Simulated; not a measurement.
```xyz
13

C    -2.3469   -0.1585    0.4419
Si   -0.6520   -0.1609   -0.3162
O     0.0118   -1.6633   -0.4326
S     0.5533    1.1199    0.9078
Si    2.4162    0.8093   -0.0943
H    -2.7627    0.8520    0.4475
H    -3.0162   -0.8031   -0.1335
H    -2.3208   -0.5195    1.4729
H    -0.6632    0.3318   -1.7123
H     0.2376   -2.1094    0.3857
H     3.2907    1.9507    0.2706
H     3.0605   -0.4550    0.3417
H     2.2121    0.7713   -1.5644
```

Geometry: PBE0-D4/def2-TZVP.

Computed with an electronic-structure code, RKS PBE0-D4/def2-TZVPP.

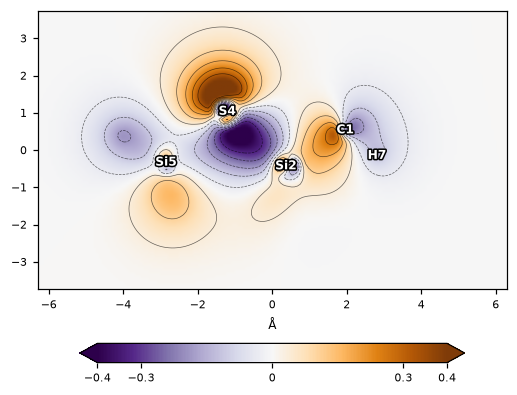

CH8OSSi2 (SMILES C[SiH](O)S[SiH3]). The HOMO−1 on the plane of atoms Si2, C1 and H7 (values in Å⁻³ᐟ²; the overall sign is arbitrary).

What is the character of this orbital?

It lies mainly on S4 (about 45 %), O3 (about 15 %), Si2 (about 10 %) and Si5 (about 10 %). Its energy is −8.55 eV.

Cost: the PBE0-D4/def2-TZVPP single point behind this (13 atoms in its input) took 2.5 s (wall time) on 4 threads of Intel Xeon 6975P-C. The host was shared, so the time is rough. The program was a development build.
